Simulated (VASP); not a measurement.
## Nb(110)-c(2x2)-Br, hollow site: relaxation and electronic structure

Aim: model Nb(110)-c(2x2)-Br, hollow site by a slab and find how far its highest filled level lies below the vacuum.

Program: VASP 6.6.1. Level of theory: PBE with D3(BJ), spin-polarised, with small moments to start from; plane waves and PAW (Nb_pv, Br). Results are calculated unless marked as measured.

## Step 1: The structure

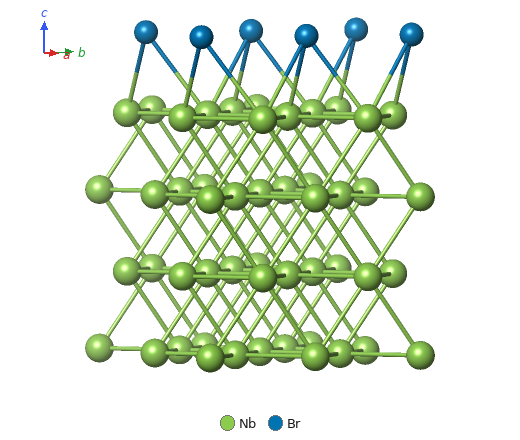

The cell as given, from the side, with the c axis up (niobium green, bromine blue). 2×2×1 cells are drawn. Some periodic images of atoms are drawn too.

The cell holds 9 atoms: 8 Nb and 1 Br. Its edges and angles: a = 4.667 Å, b = 3.300 Å, c = 26.423 Å, α = 90.0°, β = 90.0°, γ = 90.0°. Vacuum lies along c.

## Step 2: Surface relaxation

All atoms relax at the fixed cell.

The input, INCAR:

```
SYSTEM = Nb8Br
PREC = Normal
ENCUT = 300
EDIFF = 1E-05
NELM = 120
ISMEAR = -1
SIGMA = 0.1
LREAL = .FALSE.
ALGO = Fast
GGA = PE
IVDW = 12
NBANDS = 67
ISPIN = 2
MAGMOM = 0.6 0.6 0.6 0.6 0.6 0.6 0.6 0.6 0.6
LASPH = .TRUE.
LMAXMIX = 4
LORBIT = 11
LWAVE = .FALSE.
LCHARG = .FALSE.
KPAR = 4
IBRION = 2
NSW = 40
ISIF = 2
EDIFFG = -0.03
POTIM = 0.4
MAXMIX = 40
IDIPOL = 3
LDIPOL = .TRUE.
DIPOL = 0.5 0.5 0.479
```

The input, POSCAR:

```
Nb8Br
1.0
    4.6669047558      0.0000000000      0.0000000000
    0.0000000000      3.3000000000      0.0000000000
    0.0000000000      0.0000000000     26.4232595255
Nb Br
8 1
Direct
    0.0000000000      0.0000000000      0.3216862776
    0.5000000000      0.5000000000      0.3216862776
    0.0000000000      0.5000000000      0.4099968199
    0.5000000000      0.0000000000      0.4099968199
    0.0000000000      0.0000000000      0.4983073622
    0.5000000000      0.5000000000      0.4983073622
    0.0000000000      0.5000000000      0.5866179045
    0.5000000000      0.0000000000      0.5866179045
    0.8400000000      0.0000000000      0.6783137224
```

The input, KPOINTS:

```
Automatic mesh
0
Gamma
6 8 1
0 0 0
```

PAW data sets: Nb_pv and Br (PBE family, release 64).

Launch:

```sh
> mpirun -np 4 vasp_std
```

Output:

```text
[banner, memory and clock lines left out]
running    4 mpi-ranks, on    1 nodes
 distrk:  each k-point on    1 cores,    4 groups
 distr:  one band on    1 cores,    1 groups

 POSCAR found type information on POSCAR NbBr
 POSCAR found :  2 types and       9 ions
 LDA part: xc-table for (Slater+PW92), standard interpolation
 POSCAR, INCAR and KPOINTS ok, starting setup
 FFT: planning ... GRIDC
 FFT: planning ... GRID_SOFT
 FFT: planning ... GRID
 WAVECAR not read
 entering main loop
       N       E                     dE             d eps       ncg     rms          rms(c)
DAV:   1     0.831286044969E+03    0.83129E+03   -0.38602E+04  6600   0.871E+02
DAV:   2    -0.258365617035E+02   -0.85712E+03   -0.82265E+03  6450   0.499E+02
DAV:   3    -0.846626651726E+02   -0.58826E+02   -0.54956E+02  7856   0.113E+02
DAV:   4    -0.880014253645E+02   -0.33388E+01   -0.32073E+01  8128   0.293E+01
DAV:   5    -0.881611898573E+02   -0.15976E+00   -0.15800E+00  8704   0.611E+00    0.486E+01
RMM:   6    -0.985203658114E+02   -0.10359E+02   -0.36789E+01  6565   0.205E+01    0.230E+01
RMM:   7    -0.152907419044E+03   -0.54387E+02   -0.35205E+01  6816   0.290E+01    0.291E+01
RMM:   8    -0.188085217780E+03   -0.35178E+02   -0.47820E+01  7022   0.325E+01    0.386E+01
RMM:   9    -0.910774539434E+02    0.97008E+02   -0.10179E+01  5878   0.204E+01    0.180E+01
RMM:  10    -0.823320155020E+02    0.87454E+01   -0.36967E+00  6408   0.766E+00    0.124E+01
RMM:  11    -0.802775209963E+02    0.20545E+01   -0.14074E+00  6542   0.463E+00    0.811E+00
RMM:  12    -0.800282594612E+02    0.24926E+00   -0.63677E-01  6721   0.258E+00    0.620E+00
RMM:  13    -0.799139828611E+02    0.11428E+00   -0.51057E-01  6947   0.213E+00    0.435E+00
RMM:  14    -0.798361273991E+02    0.77855E-01   -0.41215E-01  6947   0.200E+00    0.214E+00
RMM:  15    -0.798730768040E+02   -0.36949E-01   -0.25626E-01  6952   0.162E+00    0.150E+00
RMM:  16    -0.799189065014E+02   -0.45830E-01   -0.13203E-01  6943   0.110E+00    0.165E+00
RMM:  17    -0.800097566903E+02   -0.90850E-01   -0.71853E-02  7201   0.789E-01    0.160E+00
RMM:  18    -0.801078739422E+02   -0.98117E-01   -0.42477E-02  6815   0.604E-01    0.119E+00
RMM:  19    -0.801995159968E+02   -0.91642E-01   -0.40330E-02  6855   0.541E-01    0.945E-01
RMM:  20    -0.802917137357E+02   -0.92198E-01   -0.30223E-02  6824   0.472E-01    0.736E-01
RMM:  21    -0.803997194112E+02   -0.10801E+00   -0.73845E-02  7159   0.584E-01    0.455E-01
RMM:  22    -0.804328970418E+02   -0.33178E-01   -0.39250E-02  6912   0.396E-01    0.323E-01
RMM:  23    -0.804478920794E+02   -0.14995E-01   -0.12181E-02  6884   0.245E-01    0.223E-01
RMM:  24    -0.804668484451E+02   -0.18956E-01   -0.67685E-03  6917   0.186E-01    0.192E-01
RMM:  25    -0.805051710366E+02   -0.38323E-01   -0.10223E-02  6971   0.189E-01    0.150E-01
RMM:  26    -0.805284689916E+02   -0.23298E-01   -0.46081E-03  6922   0.114E-01    0.132E-01
RMM:  27    -0.805867568534E+02   -0.58288E-01   -0.71537E-03  6851   0.133E-01    0.955E-02
RMM:  28    -0.806205419685E+02   -0.33785E-01   -0.42183E-03  6514   0.909E-02    0.697E-02
RMM:  29    -0.806550915727E+02   -0.34550E-01   -0.26597E-03  6714   0.844E-02    0.706E-02
RMM:  30    -0.806842579022E+02   -0.29166E-01   -0.24701E-03  5628   0.665E-02    0.597E-02
[...]
RMM:  35    -0.806968728423E+02    0.12698E-03   -0.27287E-05  4071   0.213E-02    0.864E-03
RMM:  36    -0.806969276458E+02   -0.54804E-04   -0.12022E-05  3742   0.138E-02    0.673E-03
RMM:  37    -0.806970993609E+02   -0.17172E-03   -0.10671E-05  3664   0.117E-02    0.613E-03
RMM:  38    -0.806972535087E+02   -0.15415E-03   -0.74824E-06  3481   0.121E-02    0.595E-03
RMM:  39    -0.806973572973E+02   -0.10379E-03   -0.54472E-06  3310   0.101E-02    0.460E-03
RMM:  40    -0.806974906957E+02   -0.13340E-03   -0.53674E-06  3042   0.944E-03    0.533E-03
RMM:  41    -0.806976231230E+02   -0.13243E-03   -0.56425E-06  3154   0.915E-03    0.334E-03
RMM:  42    -0.806977011282E+02   -0.78005E-04   -0.45528E-06  2975   0.872E-03    0.345E-03
RMM:  43    -0.806977440361E+02   -0.42908E-04   -0.32234E-06  2801   0.797E-03    0.246E-03
RMM:  44    -0.806977595827E+02   -0.15547E-04   -0.20358E-06  2690   0.682E-03    0.177E-03
RMM:  45    -0.806977720610E+02   -0.12478E-04   -0.16403E-06  2626   0.616E-03    0.156E-03
RMM:  46    -0.806977792691E+02   -0.72082E-05   -0.13590E-06  2572   0.547E-03
   1 F= -.85464403E+02 E0= -.85292179E+02  d E =-.854644E+02  mag=    -0.0001
 curvature:   0.00 expect dE= 0.000E+00 dE for cont linesearch  0.000E+00
 trial: gam= 0.00000 g(F)=  0.181E+00 g(S)=  0.000E+00 ort = 0.000E+00 (trialstep = 0.100E+01)
 search vector abs. value=  0.181E+00
 bond charge predicted
       N       E                     dE             d eps       ncg     rms          rms(c)
DAV:   1    -0.806456360807E+02    0.52136E-01   -0.14340E+01  6946   0.238E+01    0.201E+00
RMM:   2    -0.807851179334E+02   -0.13948E+00   -0.18682E+00  6956   0.721E+00    0.131E+00
RMM:   3    -0.808437706823E+02   -0.58653E-01   -0.46195E-01  7298   0.324E+00    0.651E-01
RMM:   4    -0.808532884600E+02   -0.95178E-02   -0.53857E-02  7044   0.117E+00    0.581E-01
RMM:   5    -0.808541782537E+02   -0.88979E-03   -0.98316E-03  7239   0.431E-01    0.486E-01
RMM:   6    -0.808532799737E+02    0.89828E-03   -0.45293E-03  6972   0.268E-01    0.310E-01
RMM:   7    -0.808541804971E+02   -0.90052E-03   -0.18765E-03  6615   0.158E-01    0.181E-01
RMM:   8    -0.808543840279E+02   -0.20353E-03   -0.42080E-04  6673   0.105E-01    0.143E-01
RMM:   9    -0.808545681167E+02   -0.18409E-03   -0.22136E-04  5999   0.584E-02    0.945E-02
RMM:  10    -0.808546017976E+02   -0.33681E-04   -0.13528E-04  5548   0.449E-02    0.637E-02
RMM:  11    -0.808547935346E+02   -0.19174E-03   -0.70880E-05  4776   0.326E-02    0.401E-02
RMM:  12    -0.808547644894E+02    0.29045E-04   -0.20558E-05  3971   0.235E-02    0.319E-02
RMM:  13    -0.808547997203E+02   -0.35231E-04   -0.88708E-06  3675   0.143E-02    0.230E-02
RMM:  14    -0.808548101381E+02   -0.10418E-04   -0.45485E-06  3537   0.121E-02    0.206E-02
RMM:  15    -0.808548079560E+02    0.21820E-05   -0.29952E-06  3421   0.938E-03
   2 F= -.85626667E+02 E0= -.85456472E+02  d E =-.162264E+00  mag=     0.0007
[... from here on, the cycles between the ionic steps are left out ...]
   3 F= -.85807253E+02 E0= -.85642350E+02  d E =-.342850E+00  mag=    -0.0132
   4 F= -.85836274E+02 E0= -.85672136E+02  d E =-.290209E-01  mag=    -0.0012
   5 F= -.85856623E+02 E0= -.85694210E+02  d E =-.493704E-01  mag=     0.0062
   6 F= -.85857554E+02 E0= -.85695718E+02  d E =-.503011E-01  mag=     0.0033
   7 F= -.85882919E+02 E0= -.85721510E+02  d E =-.253650E-01  mag=    -0.0008
   8 F= -.85889161E+02 E0= -.85728612E+02  d E =-.316074E-01  mag=    -0.0006
   9 F= -.85899208E+02 E0= -.85738623E+02  d E =-.100468E-01  mag=    -0.0033
  10 F= -.85899785E+02 E0= -.85739238E+02  d E =-.106233E-01  mag=    -0.0060
  11 F= -.85902554E+02 E0= -.85742651E+02  d E =-.276968E-02  mag=    -0.0000
  12 F= -.85902559E+02 E0= -.85742638E+02  d E =-.277383E-02  mag=     0.0000
  13 F= -.85903114E+02 E0= -.85743271E+02  d E =-.555406E-03  mag=    -0.0009
  14 F= -.85903199E+02 E0= -.85743459E+02  d E =-.640834E-03  mag=    -0.0053
  15 F= -.85903644E+02 E0= -.85743854E+02  d E =-.444983E-03  mag=    -0.0014
  16 F= -.85904419E+02 E0= -.85744493E+02  d E =-.121983E-02  mag=    -0.0008
  17 F= -.85904770E+02 E0= -.85744649E+02  d E =-.157085E-02  mag=    -0.0019
  18 F= -.85904875E+02 E0= -.85744790E+02  d E =-.167526E-02  mag=     0.0000
  19 F= -.85905258E+02 E0= -.85745133E+02  d E =-.383320E-03  mag=     0.0013
  20 F= -.85905498E+02 E0= -.85745347E+02  d E =-.623553E-03  mag=     0.0010
 curvature:  -4.24 expect dE=-0.443E-03 dE for cont linesearch -0.245E-06
 trial: gam= 0.13577 g(F)=  0.105E-03 g(S)=  0.000E+00 ort = 0.893E-05 (trialstep = 0.189E+01)
 search vector abs. value=  0.132E-03
 bond charge predicted
       N       E                     dE             d eps       ncg     rms          rms(c)
DAV:   1    -0.810232502394E+02    0.11208E-03   -0.51313E-02  6394   0.175E+00    0.100E-01
RMM:   2    -0.810239676920E+02   -0.71745E-03   -0.85183E-03  7084   0.458E-01    0.775E-02
RMM:   3    -0.810239803379E+02   -0.12646E-04   -0.16894E-03  7301   0.198E-01    0.430E-02
RMM:   4    -0.810241008865E+02   -0.12055E-03   -0.10735E-04  5814   0.759E-02    0.364E-02
RMM:   5    -0.810241680175E+02   -0.67131E-04   -0.43347E-05  4317   0.336E-02    0.282E-02
RMM:   6    -0.810241728414E+02   -0.48239E-05   -0.13391E-05  3453   0.298E-02
  21 F= -.85905630E+02 E0= -.85745443E+02  d E =-.132087E-03  mag=    -0.0043
 trial-energy change:   -0.000132  1 .order   -0.000142   -0.000200   -0.000084
 step:   3.2520(harm=  3.2520)  dis= 0.00410  next Energy=   -85.905670 (dE=-0.172E-03)
 reached required accuracy - stopping structural energy minimisation
```

Run time: 14 min. Hardware: 4 MPI ranks of Intel Xeon 6975P-C (Granite Rapids), shared host; peak memory 1.8 GiB; 54 min of CPU time.

Lines that name or quote the potential files are left out of all logs, and their timing lines are given in words.

OUTCAR, selected parts (step 2):

```text
ion  position               nearest neighbor table
   1  0.000  0.000  0.322-   2 2.86   2 2.86   2 2.86   2 2.86   3 2.86   3 2.86   4 3.30   4 3.30

  LATTYP: Found a simple orthorhombic cell.
 ALAT       =     3.3000000000
 B/A-ratio  =     1.4142135624
 C/A-ratio  =     8.0070483411

 Subroutine GETGRP returns: Found  2 space group operations
 (whereof  2 operations were pure point group operations)

The static configuration has the point symmetry C_1h.

 Found     20 irreducible k-points:

   k-points           NKPTS =     20   k-points in BZ     NKDIM =     20   number of bands    NBANDS=     67

   dimension x,y,z NGX =    20 NGY =   14 NGZ =  112
   dimension x,y,z NGXF=    40 NGYF=   28 NGZF=  224

   ENCUT  =  300.0 eV  22.05 Ry    4.70 a.u.   6.59  4.66 37.32*2*pi/ulx,y,z

   NELECT =      95.0000    total number of electrons

 k-points in reciprocal lattice and weights: Automatic mesh
   0.00000000  0.00000000  0.00000000       0.021
   0.16666667  0.00000000  0.00000000       0.042
   0.33333333  0.00000000  0.00000000       0.042
   0.50000000  0.00000000  0.00000000       0.021
   0.00000000  0.12500000  0.00000000       0.042
   0.16666667  0.12500000  0.00000000       0.083
   0.33333333  0.12500000  0.00000000       0.083
   0.50000000  0.12500000  0.00000000       0.042
   0.00000000  0.25000000  0.00000000       0.042
[...]
0.33333333  0.50000000  0.00000000       0.042
   0.50000000  0.50000000  0.00000000       0.021

 Edisp (eV)   -4.88214

 dipolmoment           0.000000      0.000000     -0.051676 electrons x Angstroem

 average (electrostatic) potential at core
       1 -40.6304       2 -40.6405       3 -40.2963       4 -40.3422       5 -40.3458
       6 -40.2638       7 -40.8699       8 -40.7275       9 -67.6277

 E-fermi :  -0.3125

 spin component 1
 k-point     1 :       0.0000    0.0000    0.0000
  band No.  band energies     occupation
    ...
     41      -1.6120      1.00000
     42      -0.9532      0.99835
     43      -0.9148      0.99758
     44      -0.6752      0.97410
     45      -0.3576      0.61088
     46      -0.2228      0.28982
     47      -0.1932      0.23274
     48      -0.0385      0.06067
     49       0.2134      0.00518
     50       0.6690      0.00005
    ...

 k-point     2 :       0.1667    0.0000    0.0000
  band No.  band energies     occupation
    ...
     40      -1.5995      1.00000
     41      -1.3762      0.99998
     42      -0.9972      0.99894
     43      -0.6663      0.97177
     44      -0.6502      0.96699
     45      -0.3004      0.46985
     46      -0.2716      0.39921
     47      -0.0972      0.10410
     48       0.0585      0.02389
     49       0.1006      0.01582
    ...

 k-point     3 :       0.3333    0.0000    0.0000
  band No.  band energies     occupation
    ...
     41      -1.0701      0.99949
     42      -0.9011      0.99723
     43      -0.6866      0.97684
     44      -0.6259      0.95828
     45      -0.4550      0.80622
     46      -0.2647      0.38280
     47      -0.1651      0.18644
     48      -0.1147      0.12159
     49       0.1704      0.00793
     50       0.2864      0.00250
    ...

 k-point     4 :       0.5000    0.0000    0.0000
  band No.  band energies     occupation
    ...
     40      -1.4544      0.99999
     41      -1.0050      0.99902
     42      -0.9536      0.99836
     43      -0.8762      0.99645
     44      -0.8107      0.99319
     45      -0.1507      0.16560
     46      -0.1208      0.12831
     47      -0.0216      0.05172
     48       0.0701      0.02134
     49       0.1378      0.01096
    ...

 k-point     5 :       0.0000    0.1250    0.0000
  band No.  band energies     occupation
    ...
     42      -1.0343      0.99927
     43      -0.9921      0.99888
     44      -0.8631      0.99596
     45      -0.7292      0.98474
     46      -0.5035      0.87109
     47      -0.2806      0.42107
     48      -0.0943      0.10139
     49       0.3626      0.00117
     50       0.5682      0.00015
     51       0.7518      0.00002
    ...

 k-point     6 :       0.1667    0.1250    0.0000
  band No.  band energies     occupation
    ...
     43      -0.9048      0.99733
     44      -0.7862      0.99131
     45      -0.6453      0.96540
     46      -0.4717      0.83103
     47      -0.4357      0.77420
     48       0.1072      0.01483
     49       0.3242      0.00171
     50       0.4439      0.00052
     51       0.6196      0.00009
     52       0.8925      0.00001
    ...

 Edisp (eV)   -4.88146

  Total      -6.69849    -2.69428    -0.55321     0.00000     0.00000     0.16093
  in kB     -26.37291   -10.60776    -2.17807     0.00000     0.00000     0.63361
  external pressure =      -13.05 kB  Pullay stress =        0.00 kB

  energy-cutoff  :      300.00
  volume of cell :      406.94
      direct lattice vectors                 reciprocal lattice vectors
     4.666904756  0.000000000  0.000000000     0.214274782  0.000000000  0.000000000
     0.000000000  3.300000000  0.000000000     0.000000000  0.303030303  0.000000000
     0.000000000  0.000000000 26.423259526     0.000000000  0.000000000  0.037845444

 POSITION                                       TOTAL-FORCE (eV/Angst)
 -----------------------------------------------------------------------------------
      4.65419      0.00000      8.63777        -0.010081      0.000000     -0.011576
      2.32544      1.65000      8.63098        -0.003895      0.000000     -0.005183
      4.64746      1.65000     10.86859        -0.003420      0.000000     -0.003111
      2.31310      0.00000     10.88717        -0.004563      0.000000     -0.005567
      4.63893      0.00000     13.17281         0.004268      0.000000      0.000869
      2.30152      1.65000     13.21384         0.001719      0.000000      0.001011
      0.01214      1.65000     15.50533         0.010184      0.000000      0.003974
      2.26530      0.00000     15.45526         0.004551      0.000000      0.010725
      4.09663      0.00000     17.55296         0.001237      0.000000      0.008858
 -----------------------------------------------------------------------------------
    total drift:                                0.010129      0.000000     -0.004942

  FREE ENERGIE OF THE ION-ELECTRON SYSTEM (eV)
  ---------------------------------------------------
  free  energy   TOTEN  =       -85.9056302665 eV

  energy  without entropy=      -85.5852563387  energy(sigma->0) =      -85.74544330

 reached required accuracy - stopping structural energy minimisation

 vacuum level on the upper side and lower side of the slab         3.597         3.998

 total charge
# of ion       s       p       d       tot
------------------------------------------
    1        0.419   6.197   3.118   9.734
    2        0.419   6.196   3.107   9.722
    3        0.437   6.324   3.153   9.913
    4        0.434   6.328   3.125   9.887
    5        0.427   6.331   3.099   9.857
    6        0.427   6.324   3.140   9.891
    7        0.383   6.277   3.136   9.796
    8        0.401   6.234   3.135   9.770
    9        1.615   3.225   0.039   4.878
--------------------------------------------------
tot          4.963  53.434  25.052  83.449

 magnetization (x)
# of ion       s       p       d       tot
------------------------------------------
    1       -0.000  -0.000  -0.000  -0.000
    2       -0.000  -0.000  -0.000  -0.000
    3       -0.000  -0.000  -0.000  -0.000
    4       -0.000  -0.000  -0.000  -0.000
    5       -0.000  -0.000  -0.000  -0.000
    6       -0.000  -0.000  -0.000  -0.000
    7       -0.000  -0.000  -0.000  -0.000
    8       -0.000  -0.000  -0.000  -0.000
    9        0.000   0.000  -0.000   0.000
--------------------------------------------------
tot         -0.000  -0.000  -0.001  -0.001

[... 6 further parts left out ...]
```

CONTCAR:

```
Nb8Br
   1.00000000000000
     4.6669047558000001    0.0000000000000000    0.0000000000000000
     0.0000000000000000    3.2999999999999998    0.0000000000000000
     0.0000000000000000    0.0000000000000000   26.4232595255000007
  Nb              Br
     8     1
Direct
     0.9972763064499067    0.0000000000000000    0.3269001500201559
     0.4982835646955046    0.5000000000000000    0.3266432934629289
     0.9958341244288623    0.5000000000000000    0.4113264956148500
     0.4956387347155418    0.0000000000000000    0.4120296722190563
     0.9940057694472668    0.0000000000000000    0.4985306901004050
     0.4931583655300825    0.5000000000000000    0.5000835133902167
     0.0026019237597581    0.5000000000000000    0.5868059192489101
     0.4853969113039120    0.0000000000000000    0.5849110434154211
     0.8778042996691691    0.0000000000000000    0.6642996733280696
```

The run keeps the 2 symmetry operations of its start, so it cannot find a distortion of lower symmetry.

(Part 1 of 3 ends here.)

[Lines on the potential files, build, host, timing and source positions are cut from VASP's logs without a mark.]

[Logs are printed without paths, hosts, clocks, repeated set-up lines and the standing remarks that a program may print on its own settings, such as how far it seeks lower states.]

[Hosts, paths, dates, database ids (printed as entryN), source tags and the programs' standing remarks are cut or masked in the printed files.]

[Runs that stopped without an error message from VASP are left out.]

[In band tables of VASP the shares of atoms and orbitals are scaled to a sum of 1 inside the atoms' spheres.]
